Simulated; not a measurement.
# Phonons of ScCuPd in the AlB2 type

Question: is the lattice of ScCuPd in the AlB2 type stable, and if so, what are its coupling constant and resistivity?

Program: an electronic-structure code. Level of theory: DFT PBE, scalar-relativistic, plane waves, PAW; PAW set soft_1. Results are calculated unless marked as measured.

The structure was built from a prototype and need not be the compound's stable phase.

### Step 1. The structure

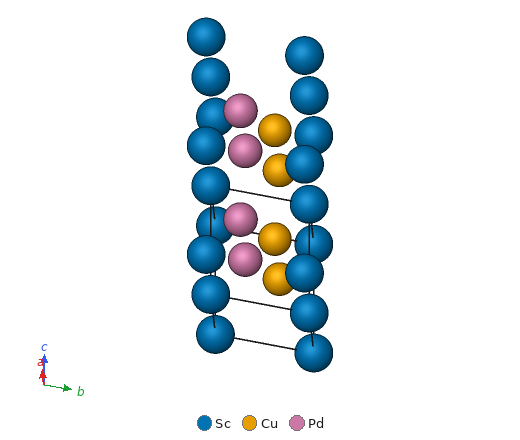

The cell as given, from a free direction (scandium blue, copper orange, palladium pink). 2×1×2 cells are drawn. Some periodic images of atoms are drawn too.

### Step 2. Rough relaxation

The start is far from rest, so a relaxation with loose thresholds does the first part.

File input.yaml:

```yaml
crystal:
  lattice:
    - [3.84048, 0.0, 0.0]
    - [-1.92024, 3.32595, 0.0]
    - [0.0, 0.0, 4.0325]
  atoms:
    - { symbol: Sc, position: [0.0, 0.0, 0.0] }
    - { symbol: Cu, position: [0.33333333, 0.66666667, 0.5] }
    - { symbol: Pd, position: [0.66666667, 0.33333333, 0.5] }
kpoints:
  mp_grid: { grid: [6, 6, 6] }
hamiltonian:
  xc: pbe
  pseudopotentials: { kind: paw, paw: { folder: soft_1 } }
scf:
  occupations: { method: gaussian, width: 0.1 }
output:
  forces: true
  stress: true
  eigenvalues: true
relax:
  adjacent_minimum: "off"
  f_tol: 0.05
  max_steps: 80
  cell: { stress_tol: 0.5 }
```

Command:

```
> dft run input.yaml --threads 4 --pin off --max-ram 12288MiB --backend cpu --events-out ev --progress --plain --runs-dir out
```

Numbers of over 12 decimals in the logs are rounded to 6 here.

The program printed:

```text
The last accepted step is kept in <dir> (removed where the run ends without a failure and the disk answers)
Engine: dft, x86_64-unknown-linux-gnu
Pseudopotentials: kind: paw
Pseudopotential: Sc, paw, valence charge 11, recommended cutoff 420 eV (normal), soft_1/Sc.paw
Pseudopotential: Cu, paw, valence charge 19, recommended cutoff 420 eV (normal), soft_1/Cu.paw
Pseudopotential: Pd, paw, valence charge 18, recommended cutoff 420 eV (normal), soft_1/Pd.paw
Functional definition: PBE
  parameter kappa = 0.804
  parameter beta = 0.066725
  exchange = pbe_x(kappa = kappa, mu = beta*pi^2/3)
  correlation = pbe_c(beta = beta)
Crystal: 3 atoms, lattice volume = 51.508 Å³
Basis set: ecut = 420 eV, 1009 PW (Γ), exchange–correlation on 54×54×54 points (8 copies of the dense FFT grid, shifted against one another)
Bands: 29, of which v1, the nominal top of the filled ones, is band 24 counted from 1 (23 counted from 0)
Symmetry: 12 space group operations
Space group: P-6m2 (ITA 187), of the structure as read, at distance tolerance 3.7e-5 Å
k-points: 28 of 216 (time reversal used)
Non-local potential: Sc, projectors of the file, l = 0: 3, l = 1: 2, l = 2: 3, l = 3: 1
Non-local potential: Cu, projectors of the file, l = 0: 3, l = 1: 2, l = 2: 3, l = 3: 1
Non-local potential: Pd, projectors of the file, l = 0: 2, l = 1: 2, l = 2: 2, l = 3: 1
PAW form: soft (Blöchl's): semilocal exchange-correlation on the pseudo side does not see the compensation charge
PAW one-centre angular grid: Sc, 590 points (default); XC on 64 Gauss nodes
PAW one-centre angular grid: Cu, 590 points (default); XC on 64 Gauss nodes
PAW one-centre angular grid: Pd, 590 points (default); XC on 64 Gauss nodes
Initial density: superposition of atomic densities (chi_scale 0.1, normalization cell, long waves kept (reshape's long-wave potential 0.00 eV rms))
Initial wavefunctions: pseudopotential atomic-orbital guess
Functional: x = pbe(κ = 0.804, μ = 0.219515), c = pbe(β = 0.066725)
SCF iter   1: F=—  HF=-15749.224164 eV  |F-HF|=—  |Δ(HF+E_count)|=         —  Δρ=5.68e-1  dr2=2.90e2  ethr=3.10e-3  ⟨swp⟩=3.2  Hψ=2623  notcnv=0
preconditioner: auto → Kerker (q_TF=auto, 2.696 Å⁻¹)  [metal: Δε(μ)=0.032 eV  Ē_g=3.572 eV  σ=0.100 eV  W_gap=0.18  n_scr=20 (ndim 8)  ℏωp=25.3 eV  f_vac=0.000  D(μ)=4.55/eV (n_scr^D=58)]
SCF iter   2: F=—  HF=-15736.867574 eV  |F-HF|=—  |Δ(HF+E_count)|=    1.24e1  Δρ=1.86e-1  dr2=3.70e1  ethr=3.10e-3  ⟨swp⟩=3.2  Hψ=1931  notcnv=0  defer=4
SCF iter   3: F=—  HF=-15734.683049 eV  |F-HF|=—  |Δ(HF+E_count)|=    2.18e0  Δρ=8.11e-2  dr2=6.69e0  ethr=3.10e-3  ⟨swp⟩=2.2  Hψ=1507  notcnv=0  defer=1
SCF iter   4: F=—  HF=-15734.334840 eV  |F-HF|=—  |Δ(HF+E_count)|=   3.48e-1  Δρ=3.71e-2  dr2=1.55e0  ethr=3.10e-3  ⟨swp⟩=2.0  Hψ=981  notcnv=0  defer=2
SCF iter   5: F=—  HF=-15734.164746 eV  |F-HF|=—  |Δ(HF+E_count)|=   1.70e-1  Δρ=3.27e-2  dr2=3.32e-1  ethr=3.10e-3  ⟨swp⟩=2.2  Hψ=1279  notcnv=0  defer=11
SCF iter   6: F=—  HF=-15734.118237 eV  |F-HF|=—  |Δ(HF+E_count)|=   4.65e-2  Δρ=9.53e-3  dr2=6.31e-2  ethr=6.93e-4  ⟨swp⟩=2.0  Hψ=1289  notcnv=0  defer=13
SCF iter   7: F=—  HF=-15734.113997 eV  |F-HF|=—  |Δ(HF+E_count)|=   4.24e-3  Δρ=4.68e-3  dr2=1.67e-2  ethr=1.32e-4  ⟨swp⟩=1.8  Hψ=964  notcnv=0  defer=15
SCF iter   8: F=—  HF=-15734.112447 eV  |F-HF|=—  |Δ(HF+E_count)|=   1.55e-3  Δρ=2.34e-3  dr2=4.49e-3  ethr=3.48e-5  ⟨swp⟩=1.5  Hψ=825  notcnv=0  defer=15
SCF iter   9: F=—  HF=-15734.111849 eV  |F-HF|=—  |Δ(HF+E_count)|=   5.98e-4  Δρ=6.78e-4  dr2=3.59e-4  ethr=9.35e-6  ⟨swp⟩=1.6  Hψ=861  notcnv=0  defer=15
SCF iter  10: F=—  HF=-15734.111794 eV  |F-HF|=—  |Δ(HF+E_count)|=   5.55e-5  Δρ=1.17e-4  dr2=8.59e-6  ethr=7.48e-7  ⟨swp⟩=2.2  Hψ=1067  notcnv=0  defer=14
SCF iter  11: F=—  HF=-15734.111834 eV  |F-HF|=—  |Δ(HF+E_count)|=   4.09e-5  Δρ=5.73e-5  dr2=2.61e-6  ethr=1.79e-8  ⟨swp⟩=2.0  Hψ=1192  notcnv=0  defer=14
SCF iter  12: F=-15734.111834 eV  HF=-15734.111834 eV  |F-HF|=4.65e-9  |Δ(HF+E_count)|=   3.70e-7  Δρ=6.51e-6  dr2=2.14e-8  ethr=2.08e-10  ⟨swp⟩=5.0  Hψ=3254  notcnv=0
SCF 1 converged in 12 iterations: F = -15734.111834 eV  dr2 = 2.14e-8
  greatest PAW one-centre occupation: 1.000 electrons in one spin orbital (limit 2), on the Cu atom at site 1 (counted from 0), in its partial waves of l = 0
relax step   1: F+E_penalty+E_count = -15734.11183405 eV  Δ(F+E_penalty+E_count) = +0.000e0 eV  max|allowed force component| = 8.635e-17 eV/Å  Δτ_max = 0.0000 Å  P = +14.658 GPa  Ω = 51.508 Å³  (12 SCF iters, dr2 threshold 1.00e-7 eV, accepted)
Crystal: 3 atoms, lattice volume = 53.719 Å³
Basis set: ecut = 420 eV, 1057 PW (Γ), exchange–correlation on 54×54×54 points (8 copies of the dense FFT grid, shifted against one another)
Initial density: handed on by an earlier stage of this run
Initial wavefunctions: those handed on with the density
iter 1 solved again at ethr=2.54e-4 eV; its pass at ethr=3.10e-3 eV (dr2=1.22e-1 eV) is discarded
SCF iter   1: F=—  HF=-15734.791735 eV  |F-HF|=—  |Δ(HF+E_count)|=         —  Δρ=1.34e-2  dr2=1.24e-1  ethr=2.54e-4  ⟨swp⟩=1.0  Hψ=4334  notcnv=0
preconditioner: auto → Kerker (q_TF=auto, 2.678 Å⁻¹)  [metal: Δε(μ)=0.051 eV  Ē_g=4.812 eV  σ=0.100 eV  W_gap=0.28  n_scr=20 (ndim 8)  ℏωp=24.8 eV  f_vac=0.000  D(μ)=2.13/eV (n_scr^D=20)]
SCF iter   2: F=—  HF=-15734.778866 eV  |F-HF|=—  |Δ(HF+E_count)|=   1.29e-2  Δρ=5.18e-3  dr2=2.43e-2  ethr=2.54e-4  ⟨swp⟩=1.0  Hψ=813  notcnv=0
SCF iter   3: F=—  HF=-15734.775712 eV  |F-HF|=—  |Δ(HF+E_count)|=   3.15e-3  Δρ=3.11e-3  dr2=5.27e-3  ethr=5.06e-5  ⟨swp⟩=2.2  Hψ=1135  notcnv=0
SCF iter   4: F=—  HF=-15734.775007 eV  |F-HF|=—  |Δ(HF+E_count)|=   7.05e-4  Δρ=1.00e-3  dr2=3.95e-4  ethr=1.10e-5  ⟨swp⟩=2.0  Hψ=1024  notcnv=0
SCF iter   5: F=—  HF=-15734.774993 eV  |F-HF|=—  |Δ(HF+E_count)|=   1.37e-5  Δρ=2.03e-4  dr2=1.89e-5  ethr=8.23e-7  ⟨swp⟩=2.1  Hψ=1136  notcnv=0
SCF iter   6: F=—  HF=-15734.774952 eV  |F-HF|=—  |Δ(HF+E_count)|=   4.09e-5  Δρ=7.51e-5  dr2=3.04e-6  ethr=3.95e-8  ⟨swp⟩=2.0  Hψ=1354  notcnv=0
SCF iter   7: F=—  HF=-15734.774954 eV  |F-HF|=—  |Δ(HF+E_count)|=   2.03e-6  Δρ=2.91e-5  dr2=4.99e-7  ethr=6.34e-9  ⟨swp⟩=2.0  Hψ=1140  notcnv=0
SCF iter   8: F=-15734.774954 eV  HF=-15734.774954 eV  |F-HF|=2.49e-8  |Δ(HF+E_count)|=   2.26e-8  Δρ=7.58e-6  dr2=4.16e-8  ethr=6.25e-10  ⟨swp⟩=5.0  Hψ=3354  notcnv=0
SCF 2 converged in 8 iterations: F = -15734.774954 eV  dr2 = 4.16e-8
[...]
SCF iter   7: F=—  HF=-15735.010806 eV  |F-HF|=—  |Δ(HF+E_count)|=   2.07e-7  Δρ=1.84e-5  dr2=3.49e-7  ethr=6.25e-10  ⟨swp⟩=4.8  Hψ=3330  notcnv=0
SCF iter   8: F=-15735.010806 eV  HF=-15735.010806 eV  |F-HF|=3.28e-8  |Δ(HF+E_count)|=   4.99e-8  Δρ=5.02e-6  dr2=1.84e-8  ethr=6.25e-10  ⟨swp⟩=4.5  Hψ=2999  notcnv=0
SCF 3 converged in 8 iterations: F = -15735.010806 eV  dr2 = 1.84e-8
relax step   3: F+E_penalty+E_count = -15735.01080550 eV  Δ(F+E_penalty+E_count) = -2.359e-1 eV  max|allowed force component| = 1.079e-16 eV/Å  Δτ_max = 0.0000 Å  P = +1.837 GPa  Ω = 53.104 Å³  energy of the carried Pulay correction = -8.551e-4 eV  (8 SCF iters, dr2 threshold 3.00e-7 eV, accepted)
[... from here on, the SCF cycles and remarks between the steps are left out ...]
relax step   4: F+E_penalty+E_count = -15735.15871653 eV  Δ(F+E_penalty+E_count) = -1.479e-1 eV  max|allowed force component| = 8.943e-17 eV/Å  Δτ_max = 0.0000 Å  P = +1.027 GPa  Ω = 52.205 Å³  energy of the carried Pulay correction = -6.481e-4 eV  (7 SCF iters, dr2 threshold 3.00e-7 eV, accepted)
relax step   5: F+E_penalty+E_count = -15735.29660145 eV  Δ(F+E_penalty+E_count) = -1.379e-1 eV  max|allowed force component| = 3.392e-17 eV/Å  Δτ_max = 0.0000 Å  P = +0.610 GPa  Ω = 51.058 Å³  energy of the carried Pulay correction = -3.421e-4 eV  (7 SCF iters, dr2 threshold 3.00e-7 eV, accepted)
relax step   6: F+E_penalty+E_count = -15735.34058654 eV  Δ(F+E_penalty+E_count) = -4.399e-2 eV  max|allowed force component| = 4.934e-17 eV/Å  Δτ_max = 0.0000 Å  P = +0.635 GPa  Ω = 49.700 Å³  energy of the carried Pulay correction = +5.821e-5 eV  (9 SCF iters, dr2 threshold 3.00e-7 eV, accepted)
relax step   7: F+E_penalty+E_count = -15735.34104513 eV  Δ(F+E_penalty+E_count) = -4.586e-4 eV  max|allowed force component| = 6.168e-17 eV/Å  Δτ_max = 0.0000 Å  P = -0.164 GPa  Ω = 49.979 Å³  energy of the carried Pulay correction = -5.254e-5 eV  (6 SCF iters, dr2 threshold 3.00e-7 eV, accepted)
relax step   8: F+E_penalty+E_count = -15735.35527492 eV  Δ(F+E_penalty+E_count) = -1.423e-2 eV  max|allowed force component| = 6.168e-17 eV/Å  Δτ_max = 0.0000 Å  P = +0.443 GPa  Ω = 49.979 Å³  stress off target by 7.82e-1 GPa  SCF on the basis re-selected at this cell (its energy is not comparable with the rows above)  (8 SCF iters)
relax step   9: F+E_penalty+E_count = -15735.35759860 eV  Δ(F+E_penalty+E_count) = -2.324e-3 eV  max|allowed force component| = 5.551e-17 eV/Å  Δτ_max = 0.0000 Å  P = -0.067 GPa  Ω = 49.984 Å³  energy of the carried Pulay correction = -2.219e-5 eV  (6 SCF iters, dr2 threshold 3.00e-7 eV, accepted)
relax step  10: F+E_penalty+E_count = -15735.34864141 eV  Δ(F+E_penalty+E_count) = +8.957e-3 eV  max|allowed force component| = 1.079e-17 eV/Å  Δτ_max = 0.0000 Å  P = -0.278 GPa  Ω = 49.483 Å³  energy of the carried Pulay correction = +5.934e-5 eV  (8 SCF iters, dr2 threshold 3.00e-7 eV, rejected (line search))
relax step  11: F+E_penalty+E_count = -15735.35849746 eV  Δ(F+E_penalty+E_count) = -8.989e-4 eV  max|allowed force component| = 5.860e-17 eV/Å  Δτ_max = 0.0000 Å  P = -0.100 GPa  Ω = 49.877 Å³  energy of the carried Pulay correction = -2.108e-6 eV  (10 SCF iters, accepted)
iter 1 solved again at ethr=3.45e-8 eV; its pass at ethr=3.10e-3 eV (dr2=1.66e-5 eV) is discarded
SCF iter   1: F=—  HF=-15735.358335 eV  |F-HF|=—  |Δ(HF+E_count)|=         —  Δρ=2.63e-4  dr2=7.60e-7  ethr=3.45e-8  ⟨swp⟩=3.0  Hψ=4968  notcnv=0
preconditioner: auto → Resta (q_TF=auto, 2.711 Å⁻¹)  ε∞=9.4  [insulator: Δε(μ)=0.109 eV  Ē_g=9.963 eV  σ=0.100 eV  W_gap=0.50  n_scr=20 (ndim 8)  ℏωp=28.8 eV  f_vac=0.000  D(μ)=1.77/eV (n_scr^D=8)  ε∞_Penn≈9.4]
SCF iter   2: F=—  HF=-15735.358429 eV  |F-HF|=—  |Δ(HF+E_count)|=   9.38e-5  Δρ=1.34e-4  dr2=2.17e-7  ethr=1.58e-9  ⟨swp⟩=1.7  Hψ=877  notcnv=0
SCF iter   3: F=—  HF=-15735.358461 eV  |F-HF|=—  |Δ(HF+E_count)|=   3.16e-5  Δρ=1.11e-5  dr2=2.68e-8  ethr=4.53e-10  ⟨swp⟩=2.0  Hψ=1125  notcnv=0
iter 4 did not close the SCF: its close was put off for the readings that it lacked (scf_convergence_deferred on its scf_iter line)
SCF iter   4: F=-15735.358461 eV  HF=-15735.358461 eV  |F-HF|=9.09e-10  |Δ(HF+E_count)|=   3.11e-8  Δρ=1.07e-6  dr2=2.13e-10  ethr=5.58e-11  ⟨swp⟩=2.0  Hψ=1387  notcnv=0
iter 5 did not close the SCF: its close was put off for the readings that it lacked (scf_convergence_deferred on its scf_iter line)
SCF iter   5: F=-15735.358461 eV  HF=-15735.358461 eV  |F-HF|=2.44e-10  |Δ(HF+E_count)|=  8.88e-10  Δρ=5.63e-7  dr2=3.89e-11  ethr=1.00e-12  ⟨swp⟩=2.0  Hψ=951  notcnv=0
SCF iter   6: F=-15735.358461 eV  HF=-15735.358461 eV  |F-HF|=1.82e-12  |Δ(HF+E_count)|=  2.62e-10  Δρ=2.96e-7  dr2=2.83e-11  ethr=1.00e-12  ⟨swp⟩=2.0  Hψ=2003  notcnv=0
SCF 12 converged in 6 iterations: F = -15735.358461 eV  dr2 = 2.83e-11
relax step  12: F+E_penalty+E_count = -15735.35846086 eV  Δ(F+E_penalty+E_count) = +3.660e-5 eV  max|allowed force component| = 6.785e-17 eV/Å  Δτ_max = 0.0000 Å  P = -0.099 GPa  Ω = 49.877 Å³  stress off target by 3.33e-1 GPa  SCF on the basis re-selected at this cell (its energy is not comparable with the rows above)  (6 SCF iters)
basis re-selected at this cell: Δ(F+E_penalty+E_count) = +3.660e-5 eV, ΔP = +0.001 GPa vs the last step (what re-selecting the basis moved, of the pressure what is left beyond the Pulay correction that the steps carried, after the strain that the cell walked since its last selection, with what the two solves' SCF thresholds leave and, on support functions, any second-order correction that the steps lacked; it is no m [...]
SCF converged after 6 iterations
Free energy (F): -15735.358461 eV
Harris-Foulkes:  -15735.358461 eV  (|F-HF|=1.82e-12)
Internal energy: -15735.349586 eV  (E = F + TS)
E sigma→0 (E₀):  -15735.354024 eV
Entropy (-TS):   -0.008874 eV (-2.958 meV/atom)
Fermi energy:    14.445293 eV
--- Per-component energies (eV) ---
  E_band       = -761.400033
  E_kinetic    = 918.778814
  E_local      = -8214.398286  (includes V_loc(G=0)·N_el)
  E_nonlocal   = 1402.548409
  E_hartree    = 3423.456861
  E_xc         = -293.765050
  E_vxc        = -370.256633  (∫ρ·V_xc dr)
  E_paw        = -6618.221649  (= ΣΔE_a)
  E_vpaw       = -1344.986793  (= ΣTr[D̂ρ^β])
  E_aug_tail   = 0.001273  (compensation charges beyond the density's cutoff)
  E_ewald      = -6353.749959
  E_smearing   = -0.008874  (= −TS)
  E_closure    = -0.000000  (closes the sum)
  Σ components = -15735.358461   (vs F -15735.358461, Δ=0.00e0)
--- Forces (eV/Å), atoms counted from 1 ---
  atom   1  Sc     0.00000000     0.00000000     0.00000000
  atom   2  Cu     0.00000000    -0.00000000    -0.00000000
  atom   3  Pd    -0.00000000    -0.00000000    -0.00000000
  max |Σ_I F_I| component: 3.70e-17 eV/Å
--- Stress (GPa, compression-positive) ---
        0.017742       0.000000       0.000000
       -0.000000       0.017742      -0.000000
        0.000000      -0.000000      -0.332803
  P = ⅓ Tr σ = -0.0991 GPa (-0.991 kbar)
--- Band table (eV; the first three rows and the last of 28) ---
  k-point 0: bands = [... 20 lower, 11.7635, 12.5055, 12.5055, 14.6128, 14.6128, 14.6776, 17.4647, 17.4647, ... 1 higher]
  k-point 1: bands = [... 20 lower, 11.9232, 12.3616, 12.3616, 15.1680, 15.2522, 15.2522, 17.0326, 17.0326, ... 1 higher]
  k-point 2: bands = [... 20 lower, 12.1636, 12.1636, 12.6510, 15.5934, 16.2793, 16.2793, 16.6136, 16.6136, ... 1 higher]
  k-point 27: bands = [... 20 lower, 12.3860, 13.1509, 13.3000, 14.5035, 14.8631, 15.1600, 15.6704, 17.7637, ... 1 higher]
--- Relaxed structure (10 steps of the walk, 9 accepted, 2 SCFs on fresh bases) ---
  F+E_penalty+E_count = -15735.35846086 eV   max|allowed force component| = 6.785e-17 eV/Å   (the final SCF, on the basis selected at the relaxed cell)
  cell:  # Å, volume = 49.8770 Å³
    - [4.376893, 0, 0.0]
    - [-2.188447, 3.790501, 0.0]
    - [0.0, 0.0, 3.006339]
  atoms:
    - { symbol: Sc, position: [0, 0, 0.0] }
    - { symbol: Cu, position: [0.333333, 0.666667, 0.500000] }
    - { symbol: Pd, position: [0.666667, 0.333333, 0.500000] }
```

It took 9.7 s on 4 threads of AMD EPYC 9R14 (Zen 4), shared host; peak memory 0.49 GiB.

The steps of the relaxation:

```csv
step,energy less that of the first step (eV),largest force component (eV/Å),pressure (GPa),volume (Å³)
1,0.0000,0.0000,14.66,51.51
2,-0.6631,0.0000,3.68,53.72
3,-0.8990,0.0000,1.84,53.10
4,-1.0469,0.0000,1.03,52.21
5,-1.1848,0.0000,0.61,51.06
6,-1.2288,0.0000,0.63,49.70
7,-1.2292,0.0000,-0.16,49.98
8*,-1.2434,0.0000,0.44,49.98
9,-1.2458,0.0000,-0.07,49.98
10,-1.2368,0.0000,-0.28,49.48
11,-1.2467,0.0000,-0.10,49.88
12*,-1.2466,0.0000,-0.10,49.88
```

Relaxation steps marked * repeat the geometry before them on a plane-wave basis chosen anew for their cell, so energy and pressure can jump there. Relaxation step 10 was tried and not accepted.

The run keeps the 12 symmetry operations that it works with, so distortions that break them were not tested.

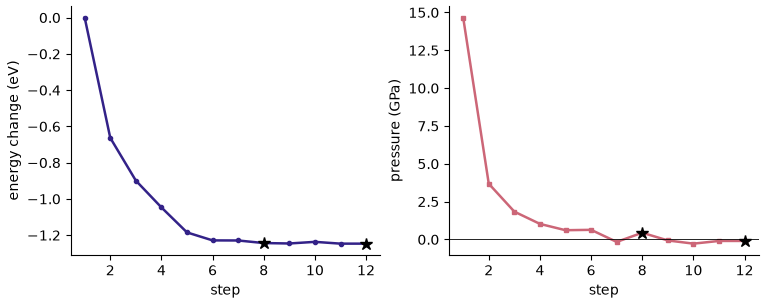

Energy and pressure along the relaxation. Stars mark steps on a basis chosen anew.

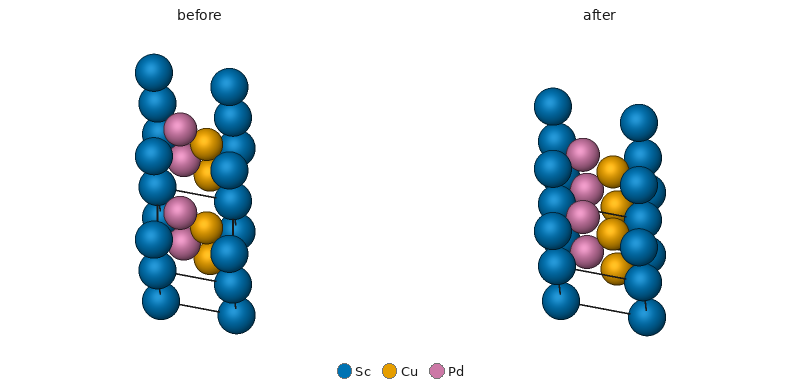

Before and after, at one scale.

| cell as run | before | after | change |
| --- | --- | --- | --- |
| a (Å) | 3.840 | 4.377 | +14.0 % |
| b (Å) | 3.840 | 4.377 | +14.0 % |
| c (Å) | 4.032 | 3.006 | -25.4 % |
| volume (Å³/atom) | 17.17 | 16.63 | -3.2 % |

The relaxed structure:

```xyz
3
Lattice="4.3769 0.0000 0.0000 -2.1884 3.7905 0.0000 0.0000 0.0000 3.0063" Properties=species:S:1:pos:R:3 pbc="T T T"
Sc    0.0000    0.0000    0.0000
Cu    0.0000    2.5270    1.5032
Pd    2.1884    1.2635    1.5032
```

Numbers from this step:

```
pressure          : -0.09911 GPa
volume per atom   : 16.63 Å³/atom
metallic on mesh  : yes
gap on the k-mesh : 0 eV
```

The largest force is now zero by symmetry and the largest stress component 0.33 GPa.

### Step 3. Relaxation

The structure is brought to rest under this functional.

input.yaml, the sections that differ from step 2:

```yaml
crystal:
  lattice:
    - [4.3768933573, 0.0, 0.0]
    - [-2.1884466786, 3.790500837, 0.0]
    - [0.0, 0.0, 3.0063392887]
  atoms:
    - { symbol: Sc, position: [0.0, 0.0, 0.0] }
    - { symbol: Cu, position: [0.3333333333, 0.6666666667, 0.5] }
    - { symbol: Pd, position: [0.6666666667, 0.3333333333, 0.5] }
kpoints:
  mp_grid: { grid: [9, 9, 10] }
relax:
  adjacent_minimum: "off"
  f_tol: 0.005
  max_steps: 80
  cell: { stress_tol: 0.05 }
# hamiltonian, scf, output: as in step 2
```

The program printed:

```text
[the first part of the log is left out]
  E_vxc        = -370.209440  (∫ρ·V_xc dr)
  E_paw        = -6618.439965  (= ΣΔE_a)
  E_vpaw       = -1345.442952  (= ΣTr[D̂ρ^β])
  E_aug_tail   = 0.001223  (compensation charges beyond the density's cutoff)
  E_ewald      = -6321.610494
  E_smearing   = -0.010761  (= −TS)
  E_closure    = 0.000000  (closes the sum)
  Σ components = -15735.362800   (vs F -15735.362800, Δ=0.00e0)
[...]
--- Stress (GPa, compression-positive) ---
       -0.006757      -0.000000      -0.000000
       -0.000000      -0.006757      -0.000000
       -0.000000      -0.000000       0.000903
  P = ⅓ Tr σ = -0.0042 GPa (-0.042 kbar)
--- Band table (eV; the first three rows and the last of 72) ---
[...]
--- Relaxed structure (6 steps of the walk, 5 accepted, 1 SCFs on fresh bases) ---
[...]
cell:  # Å, volume = 50.3461 Å³
    - [4.342870, -2.8642982516672068e-11, 1.4180818666194763e-18]
    - [-2.171435, 3.761036, -7.090409333016372e-19]
    - [9.740322375330713e-19, 0, 3.082348]
  atoms:
    - { symbol: Sc, position: [0, 0, 0] }
    - { symbol: Cu, position: [0.333333, 0.666667, 0.500000] }
    - { symbol: Pd, position: [0.666667, 0.333333, 0.500000] }
```

It took 12 s on 4 threads; peak memory 0.56 GiB; 44 s of CPU time.

Relaxation path:

```csv
step,energy less that of the first step (eV),largest force component (eV/Å),pressure (GPa),volume (Å³)
1,0.0000,0.0000,0.00,49.88
2,-0.0032,0.0000,-0.20,50.16
3,0.0160,0.0000,1.48,50.30
4,-0.0056,0.0000,-0.13,50.33
5,-0.0059,0.0000,0.00,50.36
6,-0.0059,0.0000,0.00,50.35
7,-0.0060,0.0000,0.00,50.35
```

The log counts 1 steps on a newly chosen plane-wave basis, not all of them marked here; energy and pressure can jump at such steps. Relaxation step 3 was tried and not accepted.

```csv
"conventional cell, symmetrised",before,after,change
a (Å),4.377,4.343,-0.8 %
b (Å),4.377,4.343,-0.8 %
c (Å),3.006,3.082,+2.5 %
volume (Å³/atom),16.63,16.78,+0.9 %
```

The relaxed structure:

```cif
data_structure
_symmetry_space_group_name_H-M 'P 1'
_symmetry_Int_Tables_number 1
_cell_length_a 4.3429
_cell_length_b 4.3429
_cell_length_c 3.0823
_cell_angle_alpha 90.000
_cell_angle_beta 90.000
_cell_angle_gamma 120.000
_cell_volume 50.35
loop_
_atom_site_label
_atom_site_type_symbol
_atom_site_fract_x
_atom_site_fract_y
_atom_site_fract_z
_atom_site_occupancy
Sc1 Sc 0.00000 0.00000 0.00000 1
Cu2 Cu 0.33333 0.66667 0.50000 1
Pd3 Pd 0.66667 0.33333 0.50000 1
```

This step gave:

```yaml
pressure: -0.004204 GPa
volume_per_atom: 16.78 Å³/atom
```

The largest force is now zero by symmetry and the largest stress component 0.0068 GPa.

(Continued in part 2 of 3.)

[Logs are printed without paths, hosts, clocks, repeated set-up lines and the standing remarks that a program may print on its own settings, such as how far it seeks lower states.]

[Hosts, paths, dates, database ids (printed as entryN), source tags and the programs' standing remarks are cut or masked in the printed files.]
